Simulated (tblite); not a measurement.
Run report: C4H10N2Si2, geometry relaxation

C4H10N2Si2, computed with GFN2-xTB geometry optimisation, gas phase (tblite 0.8.0).

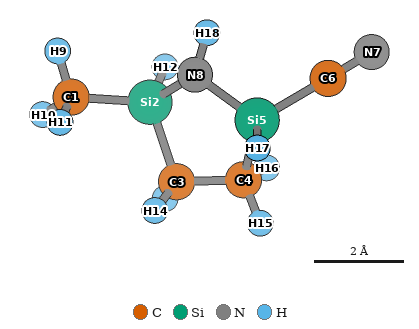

*The structure as given in the input (ball-and-stick view, seen at a tilt; atoms are numbered from 1 in the order of the input).*

Input:
```
{"job": {"xc": "GFN2-xTB", "basis": "xTB", "kind": "relax"}, "charge": 0, "multiplicity": 1}
C     -2.571900     0.969300     0.080200
Si    -0.879500     0.504200    -0.428400
C     -0.537200    -1.361000    -0.284800
C      0.975500    -1.486800    -0.179700
Si     1.576900     0.060600     0.764600
C      3.234200     0.651900     0.092300
N      4.252300     1.027000    -0.340900
N      0.321500     1.237800     0.583000
H     -2.723000     2.051900     0.025000
H     -3.331100     0.502600    -0.563700
H     -2.800200     0.661000     1.106700
H     -0.562100     0.952400    -1.786500
H     -0.937600    -1.912700    -1.137500
H     -1.029200    -1.748000     0.611200
H      1.255500    -2.406900     0.349600
H      1.431900    -1.509500    -1.155400
H      1.632800    -0.242900     2.209300
H      0.682500     2.055400     0.115900
```

The first line tells a small driver script what to run in tblite; the rest is the geometry in Å.

Run as:
```bash
OMP_NUM_THREADS=1 python <driver script> task.json out
```

What the program printed:
```
step      E/eV     max force
  0    -623.88928    2.724
  1    -623.81702    8.148
  2    -624.02254    0.839
  3    -624.05394    0.732
  4    -624.13605    0.701
  5    -624.17379    0.647
  6    -624.22411    0.517
  7    -624.25304    0.299
  8    -624.27067    0.275
  9    -624.28422    0.283
 10    -624.29621    0.240
 11    -624.30690    0.469
 12    -624.31482    0.340
 13    -624.32306    0.190
 14    -624.33010    0.173
 15    -624.33416    0.124
 16    -624.33838    0.137
 17    -624.34118    0.123
 18    -624.34387    0.102
 19    -624.34673    0.115
 20    -624.34950    0.117
 21    -624.35169    0.128
 22    -624.35330    0.100
 23    -624.35474    0.083
 24    -624.35645    0.129
 25    -624.35829    0.128
 26    -624.35983    0.099
 27    -624.36090    0.075
 28    -624.36169    0.074
 29    -624.36248    0.091
 30    -624.36324    0.079
 31    -624.36377    0.056
 32    -624.36409    0.039
 33    -624.36431    0.044
 34    -624.36450    0.040
 35    -624.36463    0.031
 36    -624.36470    0.017
 37    -624.36476    0.016
 38    -624.36482    0.024
 39    -624.36491    0.025
 40    -624.36500    0.026
 41    -624.36508    0.025
 42    -624.36515    0.026
 43    -624.36524    0.035
 44    -624.36538    0.046
 45    -624.36551    0.039
 46    -624.36561    0.029
 47    -624.36567    0.021
 48    -624.36572    0.022
 49    -624.36578    0.024
 50    -624.36581    0.013
 51    -624.36582    0.008
 52    -624.36583    0.008
 53    -624.36584    0.010
 54    -624.36584    0.009
 55    -624.36585    0.006
 56    -624.36586    0.005
 57    -624.36586    0.007
 58    -624.36587    0.006
 59    -624.36587    0.005
 60    -624.36587    0.005
 61    -624.36588    0.009
 62    -624.36589    0.013
 63    -624.36590    0.008
 64    -624.36590    0.016
 65    -624.36590    0.033
 66    -624.36591    0.008
 67    -624.36592    0.005
 68    -624.36592    0.015
 69    -624.36593    0.014
 70    -624.36594    0.007
 71    -624.36595    0.008
 72    -624.36596    0.015
 73    -624.36597    0.018
 74    -624.36598    0.011
 75    -624.36598    0.006
 76    -624.36599    0.009
 77    -624.36600    0.017
 78    -624.36601    0.021
 79    -624.36602    0.014
 80    -624.36602    0.006
 81    -624.36603    0.011
 82    -624.36604    0.015
 83    -624.36605    0.015
 84    -624.36606    0.008
 85    -624.36606    0.006
 86    -624.36607    0.012
 87    -624.36608    0.016
 88    -624.36609    0.013
 89    -624.36610    0.006
 90    -624.36610    0.004
 91    -624.36611    0.009
 92    -624.36611    0.009
 93    -624.36612    0.006
 94    -624.36612    0.004
 95    -624.36612    0.004
 96    -624.36613    0.005
 97    -624.36613    0.004
 98    -624.36613    0.003
 99    -624.36613    0.003
```

Trajectory as extended XYZ (Å, eV, eV/Å), 12 frames, from step=0 to step=99:
```
18
Properties=species:S:1:pos:R:3:forces:R:3 step=0 energy=-623.88928
C    -2.5719    0.9693    0.0802   -1.7870   0.4270   0.4910
Si   -0.8795    0.5042   -0.4284    0.1650  -0.4850  -0.9370
C    -0.5372   -1.3610   -0.2848   -0.2350   0.3730  -0.1130
C     0.9755   -1.4868   -0.1797    0.2280  -0.0260   0.7680
Si    1.5769    0.0606    0.7646    0.6730  -0.5930   0.7650
C     3.2342    0.6519    0.0923    1.9810   0.7840  -0.8720
N     4.2523    1.0270   -0.3409   -2.3650  -0.8800   1.0250
N     0.3215    1.2378    0.5830    0.6960   0.0130  -0.4050
H    -2.7230    2.0519    0.0250    0.0070  -0.3040   0.0280
H    -3.3311    0.5026   -0.5637    0.3390   0.2050   0.2210
H    -2.8002    0.6610    1.1067    0.0690   0.1240  -0.2550
H    -0.5621    0.9524   -1.7865   -0.1070  -0.0010  -0.3100
H    -0.9376   -1.9127   -1.1375    0.0700  -0.0830   0.1110
H    -1.0292   -1.7480    0.6112    0.1430  -0.0700  -0.0620
H     1.2555   -2.4069    0.3496    0.0230   0.1140  -0.2550
H     1.4319   -1.5095   -1.1554    0.0680  -0.1490  -0.4200
H     1.6328   -0.2429    2.2093    0.1660   0.1600  -0.1740
H     0.6825    2.0554    0.1159   -0.1330   0.3910   0.3940
18
Properties=species:S:1:pos:R:3:forces:R:3 step=9 energy=-624.28422
C    -2.6355    0.9993    0.0942    0.1050   0.0010  -0.0720
Si   -0.9070    0.5182   -0.5525   -0.1530  -0.0460   0.0110
C    -0.5177   -1.3309   -0.2865   -0.0010  -0.0770  -0.0240
C     0.9976   -1.5008   -0.1508    0.0610   0.0980   0.0220
Si    1.6275   -0.0093    0.8461    0.2080   0.0620  -0.0340
C     3.2433    0.6200    0.1367    0.1400  -0.0350   0.0460
N     4.2112    1.0244   -0.3266   -0.1170  -0.0510   0.0850
N     0.4558    1.1510    0.3260   -0.0430  -0.1590   0.1590
H    -2.7980    2.0705    0.0493    0.0760   0.0390  -0.0300
H    -3.3885    0.5379   -0.5360   -0.0140  -0.0180  -0.0240
H    -2.8357    0.6870    1.1157    0.1530  -0.0420  -0.0300
H    -0.6613    0.9485   -1.9408   -0.2340  -0.0490  -0.0480
H    -0.8807   -1.9418   -1.1095   -0.0790  -0.0690  -0.0860
H    -0.9949   -1.7255    0.6117   -0.0750   0.1360   0.0410
H     1.2575   -2.4551    0.3070   -0.0750  -0.0400   0.0110
H     1.4317   -1.5153   -1.1542    0.0790   0.0970   0.1040
H     1.7327   -0.2062    2.3098   -0.0100   0.0840  -0.2700
H     0.6530    2.1344    0.3214   -0.0220   0.0680   0.1400
18
Properties=species:S:1:pos:R:3:forces:R:3 step=18 energy=-624.34387
C    -2.6203    1.0046    0.0776    0.0630   0.0020  -0.0030
Si   -0.9147    0.5141   -0.5905    0.0260  -0.0710  -0.0180
C    -0.5193   -1.3280   -0.3070    0.0400  -0.0730   0.0100
C     0.9942   -1.5017   -0.1464    0.0720   0.0590   0.0150
Si    1.6470   -0.0108    0.8279    0.0440   0.0640  -0.0130
C     3.2893    0.5951    0.1557   -0.0770   0.0240  -0.0410
N     4.2464    1.0259   -0.3045    0.0020  -0.0610   0.0750
N     0.4432    1.1245    0.3215   -0.0300  -0.0120   0.0110
H    -2.7661    2.0788    0.0386    0.0150   0.0030   0.0220
H    -3.3965    0.5507   -0.5314    0.0230   0.0070   0.0440
H    -2.7663    0.6811    1.1035   -0.0150   0.0250  -0.0030
H    -0.8077    0.9172   -2.0018    0.0390   0.0070  -0.0130
H    -0.8854   -1.9757   -1.1014   -0.0350   0.0050  -0.0750
H    -1.0107   -1.6670    0.6065   -0.0070   0.0090   0.0410
H     1.2346   -2.4658    0.3048   -0.0200   0.0470  -0.0060
H     1.4688   -1.4879   -1.1298   -0.0590  -0.0730  -0.0410
H     1.7659   -0.1588    2.2834    0.0000   0.0200  -0.0300
H     0.5888    2.1101    0.4542   -0.0820   0.0170   0.0250
18
Properties=species:S:1:pos:R:3:forces:R:3 step=27 energy=-624.36090
C    -2.5985    1.0103    0.0822   -0.0170  -0.0010   0.0020
Si   -0.9190    0.4954   -0.6167    0.0110  -0.0020   0.0130
C    -0.5193   -1.3413   -0.3176    0.0280  -0.0060  -0.0030
C     0.9954   -1.5005   -0.1585    0.0490   0.0540   0.0170
Si    1.6347    0.0103    0.7975    0.0390   0.0530  -0.0010
C     3.2791    0.6097    0.1379    0.0320  -0.0180  -0.0130
N     4.2877    0.9872   -0.2529   -0.0100  -0.0040   0.0090
N     0.4046    1.1276    0.3253    0.0130   0.0050  -0.0110
H    -2.7240    2.0868    0.0438   -0.0230  -0.0050  -0.0070
H    -3.3895    0.5608   -0.5081   -0.0500   0.0400   0.0160
H    -2.7326    0.6949    1.1120    0.0100   0.0090   0.0070
H    -0.8071    0.9023   -2.0272    0.0330  -0.0160   0.0050
H    -0.8839   -1.9903   -1.1130   -0.0360  -0.0330   0.0280
H    -1.0022   -1.6622    0.6074   -0.0380  -0.0420  -0.0380
H     1.2439   -2.4476    0.3240   -0.0260   0.0300  -0.0310
H     1.4549   -1.5220   -1.1485    0.0220  -0.0150   0.0060
H     1.7817   -0.1258    2.2511   -0.0200  -0.0080  -0.0020
H     0.4855    2.1106    0.5221   -0.0180  -0.0420   0.0030
18
Properties=species:S:1:pos:R:3:forces:R:3 step=36 energy=-624.36470
C    -2.6022    1.0156    0.0831   -0.0050   0.0040   0.0050
Si   -0.9266    0.4872   -0.6212    0.0040  -0.0010   0.0010
C    -0.5190   -1.3480   -0.3225    0.0150  -0.0010  -0.0010
C     0.9984   -1.4930   -0.1624    0.0120   0.0040   0.0110
Si    1.6374    0.0225    0.7868    0.0000   0.0090   0.0010
C     3.2908    0.6071    0.1341    0.0040   0.0010   0.0000
N     4.3071    0.9777   -0.2428   -0.0130  -0.0110   0.0030
N     0.3982    1.1280    0.3158   -0.0050  -0.0040   0.0050
H    -2.7209    2.0930    0.0445    0.0050   0.0060  -0.0030
H    -3.4113    0.5774   -0.4910   -0.0030   0.0020   0.0000
H    -2.7215    0.7046    1.1162   -0.0060   0.0100   0.0080
H    -0.7882    0.8893   -2.0301   -0.0090  -0.0070  -0.0080
H    -0.8827   -2.0045   -1.1129    0.0070   0.0040  -0.0050
H    -1.0046   -1.6763    0.5992    0.0070  -0.0080  -0.0090
H     1.2461   -2.4351    0.3276    0.0060  -0.0030  -0.0060
H     1.4634   -1.5258   -1.1498   -0.0140   0.0060   0.0030
H     1.7774   -0.1185    2.2408   -0.0050   0.0020  -0.0010
H     0.4496    2.1052    0.5455    0.0010  -0.0130  -0.0050
18
Properties=species:S:1:pos:R:3:forces:R:3 step=45 energy=-624.36551
C    -2.6039    1.0226    0.0862   -0.0090   0.0080   0.0050
Si   -0.9327    0.4802   -0.6193    0.0120   0.0090   0.0120
C    -0.5134   -1.3525   -0.3234    0.0030  -0.0140  -0.0120
C     1.0040   -1.4906   -0.1622    0.0120   0.0030   0.0060
Si    1.6356    0.0246    0.7898    0.0040   0.0170   0.0030
C     3.2910    0.6046    0.1375    0.0170   0.0070  -0.0120
N     4.3090    0.9659   -0.2445   -0.0330  -0.0130   0.0150
N     0.3909    1.1234    0.3177    0.0070  -0.0020  -0.0030
H    -2.7140    2.1007    0.0385    0.0100   0.0110  -0.0040
H    -3.4191    0.5884   -0.4821    0.0000  -0.0100  -0.0050
H    -2.7252    0.7235    1.1226    0.0050  -0.0010   0.0050
H    -0.8005    0.8729   -2.0321   -0.0040   0.0010   0.0020
H    -0.8658   -2.0040   -1.1220   -0.0250  -0.0200  -0.0140
H    -1.0014   -1.6925    0.5921    0.0060  -0.0060   0.0010
H     1.2578   -2.4340    0.3222   -0.0010  -0.0030  -0.0030
H     1.4670   -1.5153   -1.1506    0.0000   0.0010   0.0000
H     1.7701   -0.1117    2.2440    0.0020  -0.0010   0.0100
H     0.4417    2.1003    0.5464   -0.0060   0.0130  -0.0030
18
Properties=species:S:1:pos:R:3:forces:R:3 step=54 energy=-624.36584
C    -2.6036    1.0267    0.0883   -0.0030   0.0010   0.0020
Si   -0.9346    0.4761   -0.6162    0.0020  -0.0010  -0.0010
C    -0.5116   -1.3575   -0.3265    0.0000  -0.0030   0.0020
C     1.0067   -1.4894   -0.1630    0.0020   0.0000   0.0000
Si    1.6328    0.0266    0.7929    0.0000   0.0030   0.0000
C     3.2882    0.6032    0.1391    0.0050   0.0020  -0.0030
N     4.3074    0.9593   -0.2440   -0.0080  -0.0010   0.0040
N     0.3889    1.1243    0.3172    0.0010  -0.0010  -0.0010
H    -2.7081    2.1051    0.0341    0.0030   0.0030  -0.0020
H    -3.4200    0.5919   -0.4778   -0.0010  -0.0040   0.0000
H    -2.7255    0.7338    1.1264    0.0030   0.0000   0.0050
H    -0.8068    0.8665   -2.0298    0.0010   0.0040  -0.0050
H    -0.8638   -2.0079   -1.1271    0.0000  -0.0010  -0.0020
H    -0.9975   -1.7032    0.5879   -0.0020   0.0010   0.0040
H     1.2638   -2.4334    0.3186   -0.0010   0.0000  -0.0010
H     1.4713   -1.5092   -1.1507    0.0000   0.0010  -0.0020
H     1.7677   -0.1089    2.2475   -0.0020  -0.0010   0.0020
H     0.4363    2.1022    0.5440   -0.0020  -0.0030  -0.0020
18
Properties=species:S:1:pos:R:3:forces:R:3 step=63 energy=-624.36590
C    -2.6024    1.0269    0.0890    0.0000   0.0000   0.0020
Si   -0.9352    0.4747   -0.6182    0.0060   0.0020   0.0010
C    -0.5116   -1.3585   -0.3265    0.0010  -0.0010  -0.0020
C     1.0068   -1.4891   -0.1634    0.0010  -0.0010  -0.0010
Si    1.6314    0.0264    0.7941    0.0020   0.0000  -0.0020
C     3.2874    0.6028    0.1414    0.0030   0.0030  -0.0010
N     4.3060    0.9600   -0.2421   -0.0060  -0.0020   0.0050
N     0.3888    1.1235    0.3142    0.0020  -0.0030   0.0030
H    -2.7056    2.1053    0.0309   -0.0040   0.0000  -0.0010
H    -3.4206    0.5900   -0.4728   -0.0020   0.0000   0.0000
H    -2.7204    0.7378    1.1286    0.0010   0.0020   0.0040
H    -0.8077    0.8687   -2.0309    0.0000  -0.0030  -0.0040
H    -0.8629   -2.0102   -1.1265   -0.0040  -0.0010  -0.0010
H    -0.9977   -1.7030    0.5885    0.0020   0.0000  -0.0010
H     1.2649   -2.4341    0.3156   -0.0010   0.0010   0.0030
H     1.4713   -1.5061   -1.1512   -0.0020   0.0000  -0.0020
H     1.7644   -0.1101    2.2489   -0.0030   0.0000  -0.0010
H     0.4344    2.1012    0.5415    0.0010   0.0040   0.0000
18
Properties=species:S:1:pos:R:3:forces:R:3 step=72 energy=-624.36596
C    -2.6000    1.0272    0.0906   -0.0020   0.0030   0.0010
Si   -0.9347    0.4741   -0.6209    0.0000   0.0000   0.0030
C    -0.5116   -1.3594   -0.3279    0.0000   0.0010   0.0000
C     1.0070   -1.4895   -0.1658    0.0000   0.0030   0.0010
Si    1.6294    0.0250    0.7946    0.0030   0.0050  -0.0010
C     3.2860    0.6040    0.1464   -0.0130  -0.0070   0.0030
N     4.3042    0.9621   -0.2370    0.0130   0.0050   0.0000
N     0.3886    1.1232    0.3125    0.0010  -0.0020  -0.0030
H    -2.7065    2.1049    0.0256    0.0010   0.0040   0.0000
H    -3.4213    0.5856   -0.4630    0.0020  -0.0070   0.0000
H    -2.7109    0.7457    1.1331    0.0000   0.0000   0.0000
H    -0.8079    0.8674   -2.0341   -0.0010  -0.0040   0.0010
H    -0.8641   -2.0131   -1.1258   -0.0020   0.0040  -0.0020
H    -0.9966   -1.7019    0.5883    0.0020  -0.0010   0.0010
H     1.2663   -2.4349    0.3120   -0.0020   0.0010  -0.0030
H     1.4707   -1.5036   -1.1542    0.0000  -0.0030   0.0020
H     1.7564   -0.1123    2.2498    0.0010  -0.0010  -0.0010
H     0.4362    2.1017    0.5367   -0.0010  -0.0020  -0.0010
18
Properties=species:S:1:pos:R:3:forces:R:3 step=81 energy=-624.36603
C    -2.5983    1.0283    0.0928    0.0000   0.0000   0.0020
Si   -0.9349    0.4741   -0.6222   -0.0020  -0.0020  -0.0010
C    -0.5118   -1.3589   -0.3290   -0.0010  -0.0020   0.0000
C     1.0068   -1.4896   -0.1686    0.0000   0.0010   0.0010
Si    1.6283    0.0239    0.7937    0.0020   0.0040  -0.0010
C     3.2863    0.6042    0.1513   -0.0060  -0.0010   0.0040
N     4.3053    0.9659   -0.2266    0.0110   0.0020  -0.0010
N     0.3906    1.1236    0.3072   -0.0030  -0.0010  -0.0010
H    -2.7093    2.1050    0.0187   -0.0010  -0.0010  -0.0020
H    -3.4208    0.5774   -0.4514    0.0010  -0.0010  -0.0010
H    -2.7012    0.7557    1.1385   -0.0030   0.0010   0.0030
H    -0.8111    0.8614   -2.0371   -0.0010   0.0040  -0.0010
H    -0.8659   -2.0118   -1.1267   -0.0010  -0.0010  -0.0010
H    -0.9952   -1.7010    0.5881   -0.0020  -0.0030   0.0000
H     1.2656   -2.4358    0.3075    0.0010   0.0010   0.0000
H     1.4703   -1.5026   -1.1571   -0.0020  -0.0020   0.0000
H     1.7497   -0.1153    2.2493    0.0020  -0.0010   0.0000
H     0.4369    2.1018    0.5325    0.0040   0.0020   0.0000
18
Properties=species:S:1:pos:R:3:forces:R:3 step=90 energy=-624.36610
C    -2.5978    1.0284    0.0957   -0.0010   0.0000   0.0010
Si   -0.9359    0.4739   -0.6225   -0.0020  -0.0020   0.0010
C    -0.5134   -1.3595   -0.3297    0.0030   0.0000  -0.0010
C     1.0054   -1.4896   -0.1709    0.0040   0.0000  -0.0010
Si    1.6285    0.0235    0.7911    0.0000   0.0030   0.0000
C     3.2893    0.6062    0.1576   -0.0030  -0.0030  -0.0010
N     4.3105    0.9693   -0.2130    0.0030   0.0000   0.0010
N     0.3931    1.1245    0.3015   -0.0030  -0.0020  -0.0010
H    -2.7137    2.1036    0.0093   -0.0030  -0.0010  -0.0020
H    -3.4206    0.5672   -0.4396    0.0000   0.0020   0.0000
H    -2.6953    0.7679    1.1451    0.0020  -0.0010   0.0000
H    -0.8159    0.8604   -2.0382   -0.0010   0.0020   0.0030
H    -0.8675   -2.0117   -1.1281   -0.0010   0.0010   0.0000
H    -0.9967   -1.7037    0.5869    0.0010   0.0030   0.0000
H     1.2662   -2.4358    0.3042   -0.0020  -0.0010   0.0020
H     1.4671   -1.5022   -1.1601    0.0010   0.0000  -0.0030
H     1.7466   -0.1192    2.2467    0.0010   0.0010   0.0020
H     0.4415    2.1031    0.5248    0.0010  -0.0010  -0.0010
18
Properties=species:S:1:pos:R:3:forces:R:3 step=99 energy=-624.36613
C    -2.5985    1.0285    0.0967    0.0000   0.0000   0.0000
Si   -0.9370    0.4737   -0.6225    0.0010   0.0010   0.0000
C    -0.5131   -1.3595   -0.3306    0.0010   0.0010   0.0000
C     1.0058   -1.4898   -0.1723    0.0020   0.0000   0.0000
Si    1.6284    0.0231    0.7902    0.0010   0.0030  -0.0010
C     3.2903    0.6056    0.1595   -0.0010  -0.0010   0.0010
N     4.3131    0.9692   -0.2063    0.0000  -0.0020  -0.0010
N     0.3930    1.1239    0.3001   -0.0010   0.0000  -0.0010
H    -2.7171    2.1030    0.0050    0.0000  -0.0010   0.0010
H    -3.4219    0.5635   -0.4345    0.0000  -0.0020   0.0020
H    -2.6925    0.7728    1.1476   -0.0020   0.0010  -0.0010
H    -0.8191    0.8620   -2.0377    0.0000   0.0000  -0.0010
H    -0.8678   -2.0118   -1.1288   -0.0010   0.0000   0.0010
H    -0.9955   -1.7033    0.5865   -0.0010   0.0000   0.0000
H     1.2660   -2.4359    0.3032   -0.0010  -0.0010   0.0000
H     1.4674   -1.5027   -1.1616    0.0010   0.0000  -0.0010
H     1.7462   -0.1192    2.2460   -0.0010   0.0000   0.0000
H     0.4434    2.1030    0.5205    0.0000   0.0010   0.0000
```

Results in brief:

- outcome: converged
- total energy: −624.3661 eV
- hardware: 1 CPU thread, shared host
- wall time: 0.82 s
- peak memory: 0.18 GiB

Hardware: one thread of Arm Neoverse V1. The machine was shared with other jobs.
